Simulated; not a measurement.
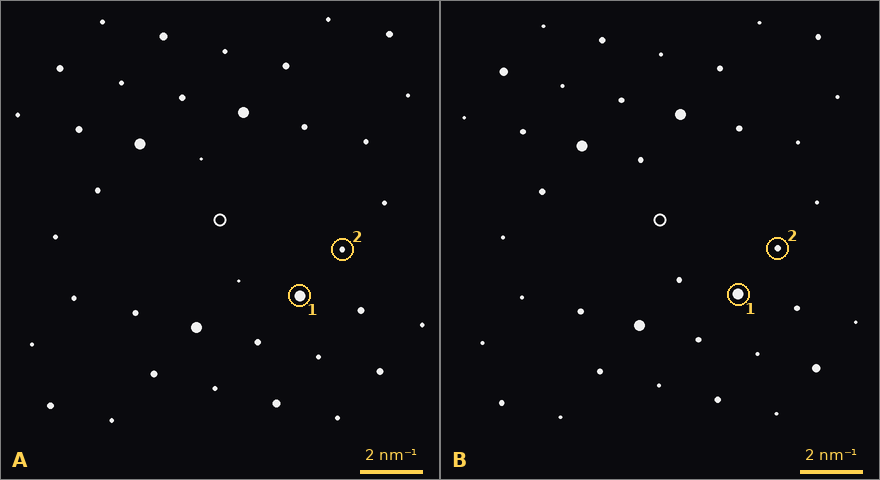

Kinematic electron diffraction patterns (300 kV, B = 0.5 Å², same scale) along [010] of the run's own cell, for the start and the end of one relaxation of Sn3Br2 with DFT PBE, scalar-relativistic, plane waves, PAW. k mesh 6×6×6. The start is a generated model structure, and the relaxation ends in the nearest stationary point of its symmetry, not necessarily the ground state. Spot 1 is -2 0 -1 and spot 2 is -2 0 0 in both.

Start structure:

```
Sn Br
1.0
     2.99067    1.72666   10.34511
    -2.99067    1.72666   10.34511
     0.00000   -3.45333   10.34511
Sn Br
6 4
Direct
  0.90646 0.59354 0.25000
  0.25000 0.90646 0.59354
  0.59354 0.25000 0.90646
  0.09354 0.40646 0.75000
  0.75000 0.09354 0.40646
  0.40646 0.75000 0.09354
  0.33965 0.33965 0.33965
  0.16035 0.16035 0.16035
  0.66035 0.66035 0.66035
  0.83965 0.83965 0.83965
```

**Which pattern belongs to the start structure, and which to the relaxed one?**

B is the start: its cell gives d(1) = 2.873 Å, d(2) = 2.555 Å and an angle of 30.0°. A is the relaxed structure, with d(1) = 2.807 Å (-2.3 %), d(2) = 2.459 Å (-3.7 %) and 30.0°.

**Name reflections whose intensity changes strongly on relaxation.**

1 0 3 goes from 5.8 to 14 % of the strongest spot.

**Summarise the relaxation behind the change.**

The volume changed by +34.0 % to 42.95 Å³ an atom; with the mean shift removed, the atoms moved by up to 1.11 Å relative to the cell; the space group stayed R-3c (No. 167); the free energy fell by 36 meV an atom. Relaxed cell: a = 15.553 Å, b = 15.553 Å, c = 15.553 Å, α = 21.16°, β = 21.16°, γ = 21.16°.

The PBE cell relaxation behind this (10 atoms in its input) took 18 min of wall time on one thread of Intel Xeon 6975P-C (Granite Rapids), with a peak memory of 1 GiB. Command: `dft run input.yaml --threads 1 --pin off --max-ram 2560MiB --backend cpu --events-out ev --progress --plain --runs-dir out`. The host was shared with other jobs. The program was a development build.
